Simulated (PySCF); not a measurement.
## Atomic calculation for F

- system: F, configuration 1s2 2s2 2p5, multiplicity 2.
- method: unrestricted TPSSh, aug-cc-pVQZ plus 1 even-tempered diffuse shell per l, non-relativistic, point nucleus (PySCF)

### Input
```python
from pyscf import gto, scf, dft, mp, cc
import basis_set_exchange as bse
mol = gto.M(atom="F 0 0 0", charge=0, spin=1, symmetry="D2h",
            basis=gto.basis.parse(bse.get_basis("aug-cc-pVQZ", elements=["F"], fmt="nwchem", augment_diffuse=1)))
mf = dft.UKS(mol, xc="TPSSH")
mf.irrep_nelec = {'Ag': (2, 2), 'B1u': (1, 1), 'B2u': (1, 1), 'B3u': (1, 0)}
mf.kernel()
```

The script is an equivalent of what the driver set up; the driver started from orbitals of its own, so the log can be shorter than this script's would be, and it computed the properties (radii, ⟨L²⟩, response) afterwards. It held the occupations shell by shell, which the script's counts by irreducible representation don't always enforce.

Hardware: 1 CPU thread, shared host.

### The program's output (extracts)
```
damping factor = 0
level_shift factor = 0
DIIS = <class 'pyscf.scf.diis.CDIIS'>
diis_start_cycle = 1
diis_space = 10
diis_damp = 0
SCF conv_tol = 1e-09
SCF conv_tol_grad = None
number electrons alpha = 5  beta = 4
XC functionals = TPSSH
    V. N. Staroverov, G. E. Scuseria, J. Tao, and J. P. Perdew.,  J. Chem. Phys. 119, 12129 (2003)
cycle= 1 E= -99.7696210371977  delta_E= -0.00646  |g|= 0.017  |ddm|= 0.206
cycle= 2 E= -99.7696590157716  delta_E= -3.8e-05  |g|= 0.0142  |ddm|= 0.0238
cycle= 3 E= -99.769711510462  delta_E= -5.25e-05  |g|= 0.00304  |ddm|= 0.0167
cycle= 4 E= -99.7697138006781  delta_E= -2.29e-06  |g|= 0.000294  |ddm|= 0.00284
cycle= 5 E= -99.7697138362998  delta_E= -3.56e-08  |g|= 2.5e-05  |ddm|= 0.000394
cycle= 6 E= -99.7697138367282  delta_E= -4.28e-10  |g|= 1.58e-06  |ddm|= 6.04e-05
converged SCF energy = -99.7697138367282  <S^2> = 0.75189598  2S+1 = 2.0018951
```

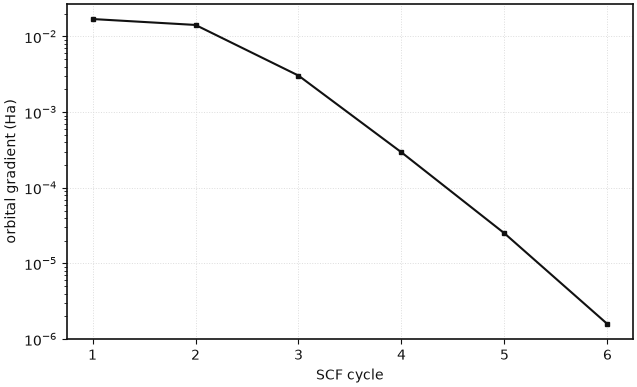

*Convergence: orbital gradient against the SCF cycle.*

The residual falls at every step. It goes from 0.017 to 1.6×10⁻⁶ in 6 steps.

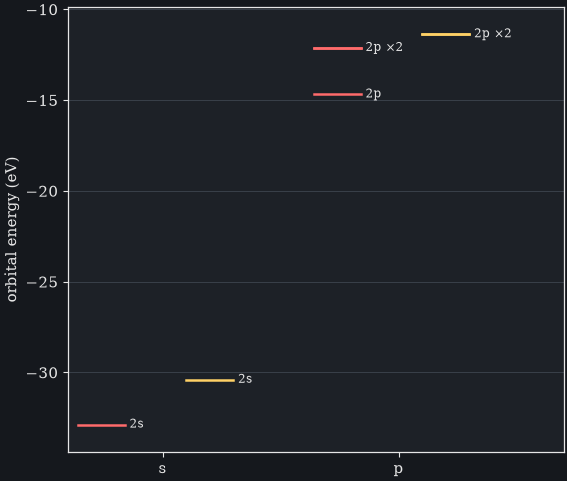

*Orbital energies of the mean field, from the top down to −32.9 eV, by angular momentum, α spin at the left of each column and β at the right; ×n counts the orbitals under one label.*

The highest filled orbital is 2p β at −11.4 eV, the lowest empty one p β at −7.78 eV.

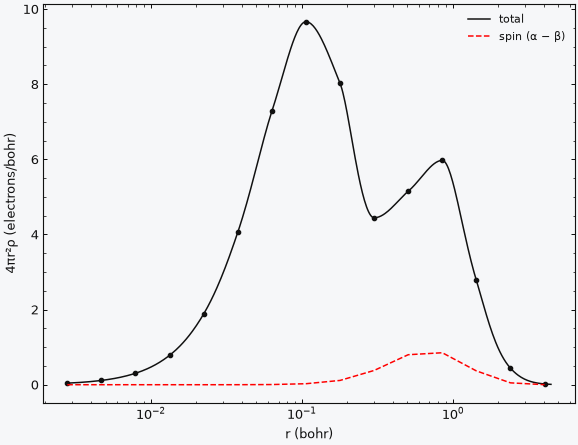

*Spherically averaged radial density 4πr²ρ of the mean field and its spin part; markers are the stored points, which are sparse, and the line is a monotone interpolation between them.*

The largest stored value is 9.66 electrons/bohr at r = 0.11 bohr. Root-mean-square radii of the shells: 1s 0.205, 2s 1.11, 2p 1.27 bohr.

### Results in brief

- outcome: converged
- total energy: −99.769714 hartree
- kinetic energy: 99.504037 hartree
- ⟨S²⟩: 0.752
- ⟨L²⟩: 2.01
- SCF iterations: 6
- CPU time: 2.2 s (integrals apart)
